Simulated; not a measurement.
**Run report: LaO2, geometry relaxation (part 1 of 2)**

The run: geometry relaxation of LaO2 (P-3m1, 3 atoms in the cell). Method and program: DFT PBE, scalar-relativistic, plane waves, PAW, no spin polarisation.

The structure was built on a prototype by a generator; it need not be a known phase. Figures and captions count atoms from 1; the log counts them from 0 in places.

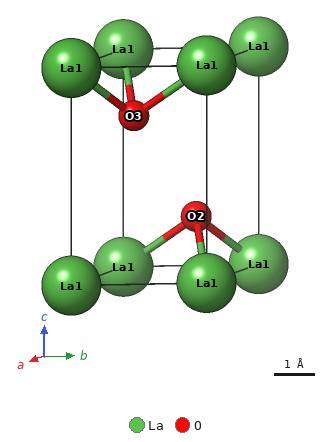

Figure 1. The starting structure (ball-and-stick view of the cell of the calculation, seen slightly off an axis; atoms are numbered from 1 in the order of the input). Near neighbours in the crystal (not all of them lie inside the picture): La has 6 O at 2.43 Å; O has 3 La at 2.43 Å.

Input:
```yaml
crystal:
  lattice:
    - [3.4441974911, 0.0, 0.0]
    - [-1.7220987455, 2.9827625229, 0.0]
    - [0.0, 0.0, 5.5562053865]
  atoms:
    - { symbol: La, position: [0.0, 0.0, 0.0] }
    - { symbol: O, position: [0.3333333333, 0.6666666667, 0.252] }
    - { symbol: O, position: [0.6666666667, 0.3333333333, 0.748] }
basis:
  ecutwfc: 420
  ecutrho_ratio: 4
kpoints:
  mp_grid: { grid: [12, 12, 6] }
hamiltonian:
  xc: pbe
scf:
  occupations: { method: gaussian, width: 0.05 }
output:
  forces: true
  stress: true
  eigenvalues: true
relax:
  f_tol: 0.01
  max_steps: 60
  cell: { stress_tol: 0.04 }
```

Run on 8 threads of Intel Xeon @ 2.70GHz, 189 GiB of memory available, shared host.

Launch command:
```bash
dft run input.yaml --threads 8 --pin off --max-ram 15360MiB --backend cpu --events-out ev --progress --plain --runs-dir out
```

Log:
```
Engine: dft, x86_64-unknown-linux-gnu
Pseudopotentials: kind: paw
Pseudopotential: La, paw, valence charge 11, recommended cutoff 420 eV (normal), La.paw
Pseudopotential: O, paw, valence charge 6, recommended cutoff 420 eV (normal), O.paw
Functional definition: PBE
  parameter kappa = 0.804
  parameter beta = 0.06672455060314922
  exchange = pbe_x(kappa = kappa, mu = beta*pi^2/3)
  correlation = pbe_c(beta = beta)
Crystal: 3 atoms, lattice volume = 57.080 Å³
Basis set: ecut = 420 eV, 1099 PW (Γ), exchange–correlation on 48×48×80 points (8 copies of the dense FFT grid, shifted against one another)
Bands: 16, of which v1, the nominal top of the filled ones, is band 12 counted from 1 (11 counted from 0)
Symmetry: 12 space group operations
Space group: P-3m1 (ITA 164), of the structure as read, at distance tolerance 3.9e-5 Å
k-points: 100 of 864
Non-local potential: La, projectors of the file, l = 0: 3, l = 1: 2, l = 2: 2, l = 3: 3
Non-local potential: O, projectors of the file, l = 0: 2, l = 1: 2, l = 2: 1
PAW form: soft (Blöchl's): semilocal exchange-correlation on the pseudo side does not see the compensation charge
PAW one-centre angular grid: La, 590 points (default); XC on 64 Gauss nodes
PAW one-centre angular grid: O, 110 points (default); XC on 64 Gauss nodes
Initial density: superposition of atomic densities (neutral atoms: chi_scale 0, normalization atom), corrected by the library's trained network
Initial wavefunctions: pseudopotential atomic-orbital guess
Functional: x = pbe(κ = 0.804, μ = 0.2195149727645171), c = pbe(β = 0.06672455060314922)
SCF iter   1: F=—  HF=-7385.597218 eV  |F-HF|=—  |Δ(HF+E_count)|=         —  Δρ=8.09e-3  dr2=5.27e-2  ethr=1.77e-3  ⟨swp⟩=4.0  Hψ=7611  notcnv=0
preconditioner: auto → LDOS  [metal: Δε(μ)=0.002 eV  Ē_g=11.729 eV  σ=0.050 eV  W_gap=0.02  n_scr=10 (ndim 8)  ℏωp=22.5 eV  f_vac=0.138  D(μ)=7.30/eV (n_scr^D=110)  β→1.0]
SCF iter   2: F=—  HF=-7385.590302 eV  |F-HF|=—  |Δ(HF+E_count)|=   6.92e-3  Δρ=4.80e-3  dr2=1.18e-2  ethr=2.29e-4  ⟨swp⟩=2.7  Hψ=3344  notcnv=0  defer=2
SCF iter   3: F=—  HF=-7385.589404 eV  |F-HF|=—  |Δ(HF+E_count)|=   8.99e-4  Δρ=3.80e-3  dr2=7.84e-3  ethr=5.12e-5  ⟨swp⟩=2.4  Hψ=2237  notcnv=0  defer=2
SCF iter   4: F=—  HF=-7385.587913 eV  |F-HF|=—  |Δ(HF+E_count)|=   1.49e-3  Δρ=1.23e-3  dr2=7.38e-4  ethr=3.41e-5  ⟨swp⟩=2.2  Hψ=2357  notcnv=0  defer=2
SCF iter   5: F=—  HF=-7385.587796 eV  |F-HF|=—  |Δ(HF+E_count)|=   1.17e-4  Δρ=2.64e-4  dr2=3.08e-5  ethr=3.21e-6  ⟨swp⟩=2.0  Hψ=2171  notcnv=0  defer=2
SCF iter   6: F=—  HF=-7385.587805 eV  |F-HF|=—  |Δ(HF+E_count)|=   9.25e-6  Δρ=5.40e-5  dr2=1.88e-6  ethr=1.34e-7  ⟨swp⟩=2.1  Hψ=2710  notcnv=0  defer=2
SCF iter   7: F=-7385.587806 eV  HF=-7385.587806 eV  |F-HF|=1.45e-8  |Δ(HF+E_count)|=   4.00e-7  Δρ=1.27e-5  dr2=9.34e-8  ethr=4.35e-10  ⟨swp⟩=4.7  Hψ=8464  notcnv=0
SCF 1 converged in 7 iterations: F = -7385.587806 eV  dr2 = 9.34e-8
  greatest PAW one-centre occupation: 0.973 electrons in one spin orbital (limit 2), on the La atom at site 0 (counted from 0), in its partial waves of l = 0
relax step   1: F+E_penalty+E_count = -7385.58780587 eV  Δ(F+E_penalty+E_count) = +0.000e0 eV  max|allowed force component| = 2.159e0 eV/Å  Δτ_max = 0.0000 Å  P = +1.290 GPa  Ω = 57.080 Å³  (7 SCF iters, dr2 threshold 1.00e-7 eV, accepted)
Crystal: 3 atoms, lattice volume = 59.141 Å³
Basis set: ecut = 420 eV, 1139 PW (Γ), exchange–correlation on 48×48×80 points (8 copies of the dense FFT grid, shifted against one another)
Initial density: handed on by an earlier stage of this run
Initial wavefunctions: those handed on with the density
iter 1 solved again at ethr=3.20e-4 eV; its pass at ethr=3.10e-3 eV (dr2=7.35e-2 eV) is discarded
SCF iter   1: F=—  HF=-7386.492325 eV  |F-HF|=—  |Δ(HF+E_count)|=         —  Δρ=1.59e-2  dr2=7.50e-2  ethr=3.20e-4  ⟨swp⟩=1.0  Hψ=16423  notcnv=0
preconditioner: auto → LDOS  [metal: Δε(μ)=0.012 eV  Ē_g=12.201 eV  σ=0.050 eV  W_gap=0.13  n_scr=8 (ndim 8)  ℏωp=22.1 eV  f_vac=0.180  D(μ)=6.96/eV (n_scr^D=96)  β→1.0]
SCF iter   2: F=—  HF=-7386.483183 eV  |F-HF|=—  |Δ(HF+E_count)|=   9.14e-3  Δρ=7.85e-3  dr2=1.73e-2  ethr=3.20e-4  ⟨swp⟩=3.4  Hψ=3449  notcnv=0
SCF iter   3: F=—  HF=-7386.478450 eV  |F-HF|=—  |Δ(HF+E_count)|=   4.73e-3  Δρ=9.72e-4  dr2=5.54e-4  ethr=7.51e-5  ⟨swp⟩=2.9  Hψ=2923  notcnv=0
SCF iter   4: F=—  HF=-7386.478605 eV  |F-HF|=—  |Δ(HF+E_count)|=   1.55e-4  Δρ=5.19e-4  dr2=1.01e-4  ethr=2.41e-6  ⟨swp⟩=2.2  Hψ=2657  notcnv=0
SCF iter   5: F=—  HF=-7386.478595 eV  |F-HF|=—  |Δ(HF+E_count)|=   1.04e-5  Δρ=2.07e-4  dr2=3.64e-5  ethr=4.37e-7  ⟨swp⟩=1.1  Hψ=1719  notcnv=0
SCF iter   6: F=—  HF=-7386.478588 eV  |F-HF|=—  |Δ(HF+E_count)|=   6.84e-6  Δρ=9.56e-5  dr2=8.09e-6  ethr=1.58e-7  ⟨swp⟩=2.6  Hψ=2414  notcnv=0
SCF iter   7: F=—  HF=-7386.478587 eV  |F-HF|=—  |Δ(HF+E_count)|=   1.44e-6  Δρ=2.35e-5  dr2=3.41e-7  ethr=3.52e-8  ⟨swp⟩=2.1  Hψ=2260  notcnv=0
SCF iter   8: F=-7386.478587 eV  HF=-7386.478587 eV  |F-HF|=9.96e-9  |Δ(HF+E_count)|=   3.77e-8  Δρ=5.60e-6  dr2=2.06e-8  ethr=1.30e-9  ⟨swp⟩=6.4  Hψ=8007  notcnv=0
the search or the solves at the SCF's close seem to have found levels that the self-consistency loop had missed (the run counts 3). By its estimate they hold under 1e-12 electrons; where the run keeps them, the occupations were computed again with them
SCF 2 converged in 8 iterations: F = -7386.478587 eV  dr2 = 2.06e-8
[... from here on the iterations of each SCF are left out, up to the last one ...]
relax step   2: F+E_penalty+E_count = -7386.47858668 eV  Δ(F+E_penalty+E_count) = -8.908e-1 eV  max|allowed force component| = 5.349e-1 eV/Å  Δτ_max = 0.1949 Å  P = +4.134 GPa  Ω = 59.141 Å³  energy of the carried Pulay correction = -5.180e-3 eV  (8 SCF iters, dr2 threshold 3.00e-7 eV, accepted)
Crystal: 3 atoms, lattice volume = 65.143 Å³
Basis set: ecut = 420 eV, 1253 PW (Γ), exchange–correlation on 48×48×80 points (8 copies of the dense FFT grid, shifted against one another)
preconditioner: auto → LDOS  [metal: Δε(μ)=0.001 eV  Ē_g=12.112 eV  σ=0.050 eV  W_gap=0.02  n_scr=20 (ndim 8)  ℏωp=21.1 eV  f_vac=0.244  D(μ)=14.07/eV (n_scr^D=286)  β→1.0]
SCF 3 converged in 9 iterations: F = -7386.683320 eV  dr2 = 8.45e-9
relax step   3: F+E_penalty+E_count = -7386.68331967 eV  Δ(F+E_penalty+E_count) = -2.047e-1 eV  max|allowed force component| = 3.644e-1 eV/Å  Δτ_max = 0.1161 Å  P = -0.704 GPa  Ω = 65.143 Å³  energy of the carried Pulay correction = -1.927e-2 eV  (9 SCF iters, dr2 threshold 3.00e-7 eV, accepted)
Crystal: 3 atoms, lattice volume = 65.598 Å³
Basis set: ecut = 420 eV, 1277 PW (Γ), exchange–correlation on 48×48×80 points (8 copies of the dense FFT grid, shifted against one another)
preconditioner: auto → LDOS  [metal: Δε(μ)=0.001 eV  Ē_g=12.129 eV  σ=0.050 eV  W_gap=0.01  n_scr=20 (ndim 8)  ℏωp=21.0 eV  f_vac=0.234  D(μ)=15.03/eV (n_scr^D=298)  β→1.0]
SCF 4 converged in 8 iterations: F = -7386.722950 eV  dr2 = 1.56e-8
relax step   4: F+E_penalty+E_count = -7386.72295034 eV  Δ(F+E_penalty+E_count) = -3.963e-2 eV  max|allowed force component| = 1.740e-1 eV/Å  Δτ_max = 0.0492 Å  P = -0.269 GPa  Ω = 65.598 Å³  energy of the carried Pulay correction = -2.029e-2 eV  (8 SCF iters, dr2 threshold 3.00e-7 eV, accepted)
Crystal: 3 atoms, lattice volume = 65.364 Å³
preconditioner: auto → LDOS  [metal: Δε(μ)=0.011 eV  Ē_g=12.125 eV  σ=0.050 eV  W_gap=0.13  n_scr=20 (ndim 8)  ℏωp=21.0 eV  f_vac=0.222  D(μ)=12.53/eV (n_scr^D=224)  β→1.0]
SCF 5 converged in 8 iterations: F = -7386.741860 eV  dr2 = 1.26e-8
relax step   5: F+E_penalty+E_count = -7386.74185978 eV  Δ(F+E_penalty+E_count) = -1.891e-2 eV  max|allowed force component| = 3.476e-2 eV/Å  Δτ_max = 0.0391 Å  P = -0.833 GPa  Ω = 65.364 Å³  energy of the carried Pulay correction = -1.977e-2 eV  (8 SCF iters, dr2 threshold 3.00e-7 eV, accepted)
Crystal: 3 atoms, lattice volume = 63.861 Å³
Basis set: ecut = 420 eV, 1241 PW (Γ), exchange–correlation on 48×48×80 points (8 copies of the dense FFT grid, shifted against one another)
preconditioner: auto → LDOS  [metal: Δε(μ)=0.004 eV  Ē_g=12.178 eV  σ=0.050 eV  W_gap=0.04  n_scr=20 (ndim 8)  ℏωp=21.3 eV  f_vac=0.210  D(μ)=12.90/eV (n_scr^D=236)  β→1.0]
SCF 6 converged in 7 iterations: F = -7386.749521 eV  dr2 = 2.94e-8
relax step   6: F+E_penalty+E_count = -7386.74952088 eV  Δ(F+E_penalty+E_count) = -7.661e-3 eV  max|allowed force component| = 2.757e-2 eV/Å  Δτ_max = 0.0141 Å  P = -0.123 GPa  Ω = 63.861 Å³  energy of the carried Pulay correction = -1.638e-2 eV  (7 SCF iters, dr2 threshold 3.00e-7 eV, accepted)
Crystal: 3 atoms, lattice volume = 60.254 Å³
Basis set: ecut = 420 eV, 1167 PW (Γ), exchange–correlation on 48×48×80 points (8 copies of the dense FFT grid, shifted against one another)
preconditioner: auto → LDOS  [metal: Δε(μ)=0.002 eV  Ē_g=12.177 eV  σ=0.050 eV  W_gap=0.02  n_scr=20 (ndim 8)  ℏωp=21.9 eV  f_vac=0.143  D(μ)=11.90/eV (n_scr^D=224)  β→1.0]
SCF 7 converged in 8 iterations: F = -7386.765245 eV  dr2 = 9.80e-9
relax step   7: F+E_penalty+E_count = -7386.76524503 eV  Δ(F+E_penalty+E_count) = -1.572e-2 eV  max|allowed force component| = 1.272e-1 eV/Å  Δτ_max = 0.0497 Å  P = +0.662 GPa  Ω = 60.254 Å³  energy of the carried Pulay correction = -7.902e-3 eV  (8 SCF iters, dr2 threshold 1.95e-7 eV, accepted)
Crystal: 3 atoms, lattice volume = 56.831 Å³
Basis set: ecut = 420 eV, 1119 PW (Γ), exchange–correlation on 48×48×80 points (8 copies of the dense FFT grid, shifted against one another)
preconditioner: auto → LDOS  [metal: Δε(μ)=0.004 eV  Ē_g=12.171 eV  σ=0.050 eV  W_gap=0.05  n_scr=8 (ndim 8)  ℏωp=22.6 eV  f_vac=0.072  D(μ)=10.49/eV (n_scr^D=200)  β→1.0]
SCF 8 converged in 7 iterations: F = -7386.786088 eV  dr2 = 1.28e-7
relax step   8: F+E_penalty+E_count = -7386.78608799 eV  Δ(F+E_penalty+E_count) = -2.084e-2 eV  max|allowed force component| = 1.756e-1 eV/Å  Δτ_max = 0.0715 Å  P = +0.757 GPa  Ω = 56.831 Å³  energy of the carried Pulay correction = +6.388e-4 eV  (7 SCF iters, dr2 threshold 3.00e-7 eV, accepted)
Crystal: 3 atoms, lattice volume = 53.301 Å³
Basis set: ecut = 420 eV, 1047 PW (Γ), exchange–correlation on 48×48×80 points (8 copies of the dense FFT grid, shifted against one another)
preconditioner: auto → LDOS  [metal: Δε(μ)=0.003 eV  Ē_g=12.179 eV  σ=0.050 eV  W_gap=0.04  n_scr=8 (ndim 8)  ℏωp=23.3 eV  f_vac=0.013  D(μ)=8.84/eV (n_scr^D=144)  β→1.0]
SCF 9 converged in 7 iterations: F = -7386.803910 eV  dr2 = 4.20e-8
relax step   9: F+E_penalty+E_count = -7386.80391041 eV  Δ(F+E_penalty+E_count) = -1.782e-2 eV  max|allowed force component| = 2.296e-1 eV/Å  Δτ_max = 0.0816 Å  P = +1.330 GPa  Ω = 53.301 Å³  energy of the carried Pulay correction = +1.000e-2 eV  (7 SCF iters, dr2 threshold 3.00e-7 eV, accepted)
Crystal: 3 atoms, lattice volume = 50.887 Å³
Basis set: ecut = 420 eV, 1009 PW (Γ), exchange–correlation on 48×48×80 points (8 copies of the dense FFT grid, shifted against one another)
preconditioner: auto → none  [metal: Δε(μ)=0.005 eV  Ē_g=12.103 eV  σ=0.050 eV  W_gap=0.05  n_scr=8 (ndim 8)  ℏωp=23.9 eV  f_vac=0.003  D(μ)=7.76/eV (n_scr^D=120)]
the search or the solves at the SCF's close seem to have found levels that the self-consistency loop had missed (the run counts 1). By its estimate they hold under 1e-12 electrons; where the run keeps them, the occupations were computed again with them
SCF 10 converged in 6 iterations: F = -7386.805115 eV  dr2 = 9.92e-8
relax step  10: F+E_penalty+E_count = -7386.80511548 eV  Δ(F+E_penalty+E_count) = -1.205e-3 eV  max|allowed force component| = 2.936e-1 eV/Å  Δτ_max = 0.1950 Å  P = -1.060 GPa  Ω = 50.887 Å³  energy of the carried Pulay correction = +1.676e-2 eV  (6 SCF iters, dr2 threshold 3.00e-7 eV, rejected (line search))
Crystal: 3 atoms, lattice volume = 52.876 Å³
Basis set: ecut = 420 eV, 1011 PW (Γ), exchange–correlation on 48×48×80 points (8 copies of the dense FFT grid, shifted against one another)
preconditioner: auto → LDOS  [metal: Δε(μ)=0.002 eV  Ē_g=12.099 eV  σ=0.050 eV  W_gap=0.02  n_scr=8 (ndim 8)  ℏωp=23.4 eV  f_vac=0.031  D(μ)=8.82/eV (n_scr^D=144)  β→1.0]
SCF 11 converged in 10 iterations: F = -7386.817197 eV  dr2 = 2.12e-12
relax step  11: F+E_penalty+E_count = -7386.81719728 eV  Δ(F+E_penalty+E_count) = -1.329e-2 eV  max|allowed force component| = 1.918e-2 eV/Å  Δτ_max = 0.0709 Å  P = -0.039 GPa  Ω = 52.876 Å³  energy of the carried Pulay correction = +1.117e-2 eV  (10 SCF iters, accepted)
Crystal: 3 atoms, lattice volume = 52.524 Å³
preconditioner: auto → LDOS  [metal: Δε(μ)=0.008 eV  Ē_g=12.127 eV  σ=0.050 eV  W_gap=0.09  n_scr=8 (ndim 8)  ℏωp=23.5 eV  f_vac=0.023  D(μ)=8.64/eV (n_scr^D=144)  β→1.0]
the search or the solves at the SCF's close seem to have found levels that the self-consistency loop had missed (the run counts 1). By its estimate they hold under 1e-12 electrons; where the run keeps them, the occupations were computed again with them
SCF 12 converged in 7 iterations: F = -7386.818301 eV  dr2 = 3.25e-10
relax step  12: F+E_penalty+E_count = -7386.81830060 eV  Δ(F+E_penalty+E_count) = -1.103e-3 eV  max|allowed force component| = 3.915e-3 eV/Å  Δτ_max = 0.0149 Å  P = +0.163 GPa  Ω = 52.524 Å³  energy of the carried Pulay correction = +1.214e-2 eV  (7 SCF iters, dr2 threshold 2.30e-8 eV, accepted)
Crystal: 3 atoms, lattice volume = 52.568 Å³
preconditioner: auto → LDOS  [metal: Δε(μ)=0.002 eV  Ē_g=12.124 eV  σ=0.050 eV  W_gap=0.03  n_scr=8 (ndim 8)  ℏωp=23.5 eV  f_vac=0.024  D(μ)=8.66/eV (n_scr^D=144)  β→1.0]
SCF 13 converged in 4 iterations: F = -7386.818245 eV  dr2 = 1.26e-7
relax step  13: F+E_penalty+E_count = -7386.81824489 eV  Δ(F+E_penalty+E_count) = +5.571e-5 eV  max|allowed force component| = 4.296e-4 eV/Å  Δτ_max = 0.0013 Å  P = +0.004 GPa  Ω = 52.568 Å³  energy of the carried Pulay correction = +1.202e-2 eV  (4 SCF iters, dr2 threshold 1.39e-7 eV, accepted)
Basis set: ecut = 420 eV, 1011 PW (Γ), exchange–correlation on 54×54×60 points (8 copies of the dense FFT grid, shifted against one another)
Initial wavefunctions: pseudopotential atomic-orbital guess (no wavefunctions were taken with the density)
preconditioner: auto → LDOS  [metal: Δε(μ)=0.002 eV  Ē_g=12.126 eV  σ=0.050 eV  W_gap=0.03  n_scr=8 (ndim 8)  ℏωp=23.5 eV  f_vac=0.021  D(μ)=8.64/eV (n_scr^D=144)  β→1.0]
SCF 14 converged in 8 iterations: F = -7386.875643 eV  dr2 = 1.31e-11
relax step  14: F+E_penalty+E_count = -7386.87564275 eV  Δ(F+E_penalty+E_count) = -5.740e-2 eV  max|allowed force component| = 2.792e-3 eV/Å  Δτ_max = 0.0000 Å  P = +1.363 GPa  Ω = 52.568 Å³  stress off target by 2.16e0 GPa  SCF on the basis re-selected at this cell (its energy is not comparable with the rows above)  (8 SCF iters)
basis re-selected at this cell: Δ(F+E_penalty+E_count) = -5.740e-2 eV, ΔP = +1.358 GPa vs the last step (what re-selecting the basis moved, of the pressure what is left beyond the Pulay correction that the steps carried, after the strain that the cell walked since its last selection, with what the two solves' SCF thresholds leave and, on support functions, any second-order correction that the steps lacked; it is no measure of the basis error at this ecutwfc). The dense FFT grid was sized anew with the basis: this SCF ran on 27×27×30 points, the steps before it on 24×24×40, so part of this shift can come from that change (see relax.cell in the input reference). This SCF's stress stands 2.16e0 GPa from its target on what of the cell is left free (relax.cell.stress_tol is 4.00e-2 GPa) and its largest allowed force component is 2.79e-3 eV/Å (relax.f_tol is 1.00e-2 eV/Å): not within both, so this SCF does not close the relaxation
Crystal: 3 atoms, lattice volume = 53.066 Å³
Basis set: ecut = 420 eV, 1045 PW (Γ), exchange–correlation on 54×54×60 points (8 copies of the dense FFT grid, shifted against one another)
preconditioner: auto → LDOS  [metal: Δε(μ)=0.004 eV  Ē_g=12.071 eV  σ=0.050 eV  W_gap=0.04  n_scr=8 (ndim 8)  ℏωp=23.4 eV  f_vac=0.021  D(μ)=8.43/eV (n_scr^D=144)  β→1.0]
SCF 15 converged in 6 iterations: F = -7386.882760 eV  dr2 = 1.74e-7
relax step  15: F+E_penalty+E_count = -7386.88275957 eV  Δ(F+E_penalty+E_count) = -7.117e-3 eV  max|allowed force component| = 3.638e-3 eV/Å  Δτ_max = 0.0212 Å  P = +0.269 GPa  Ω = 53.066 Å³  energy of the carried Pulay correction = -1.401e-3 eV  (6 SCF iters, dr2 threshold 3.00e-7 eV, accepted)
Crystal: 3 atoms, lattice volume = 53.538 Å³
Basis set: ecut = 420 eV, 1057 PW (Γ), exchange–correlation on 54×54×60 points (8 copies of the dense FFT grid, shifted against one another)
preconditioner: auto → LDOS  [metal: Δε(μ)=0.016 eV  Ē_g=12.073 eV  σ=0.050 eV  W_gap=0.18  n_scr=8 (ndim 8)  ℏωp=23.3 eV  f_vac=0.025  D(μ)=8.65/eV (n_scr^D=144)  β→1.0]
SCF 16 converged in 4 iterations: F = -7386.881792 eV  dr2 = 1.62e-7
relax step  16: F+E_penalty+E_count = -7386.88179166 eV  Δ(F+E_penalty+E_count) = +9.679e-4 eV  max|allowed force component| = 3.114e-5 eV/Å  Δτ_max = 0.0153 Å  P = -0.046 GPa  Ω = 53.538 Å³  energy of the carried Pulay correction = -2.680e-3 eV  (4 SCF iters, dr2 threshold 3.00e-7 eV, accepted)
Crystal: 3 atoms, lattice volume = 53.446 Å³
preconditioner: auto → LDOS  [metal: Δε(μ)=0.016 eV  Ē_g=12.074 eV  σ=0.050 eV  W_gap=0.17  n_scr=8 (ndim 8)  ℏωp=23.3 eV  f_vac=0.023  D(μ)=8.60/eV (n_scr^D=144)  β→1.0]
SCF 17 converged in 5 iterations: F = -7386.882050 eV  dr2 = 5.54e-9
relax step  17: F+E_penalty+E_count = -7386.88205044 eV  Δ(F+E_penalty+E_count) = -2.588e-4 eV  max|allowed force component| = 9.086e-5 eV/Å  Δτ_max = 0.0026 Å  P = -0.001 GPa  Ω = 53.446 Å³  energy of the carried Pulay correction = -2.432e-3 eV  (5 SCF iters, dr2 threshold 6.38e-9 eV, accepted)
preconditioner: auto → LDOS  [metal: Δε(μ)=0.015 eV  Ē_g=12.074 eV  σ=0.050 eV  W_gap=0.17  n_scr=8 (ndim 8)  ℏωp=23.3 eV  f_vac=0.023  D(μ)=8.60/eV (n_scr^D=144)  β→1.0]
SCF 18 converged in 7 iterations: F = -7386.885050 eV  dr2 = 4.01e-12
```

Time and hardware: the PBE cell relaxation behind this (3 atoms in its input) took 60 s of wall time on 8 threads of Intel Xeon at 2.7 GHz. The machine was shared, and the program was a development build.
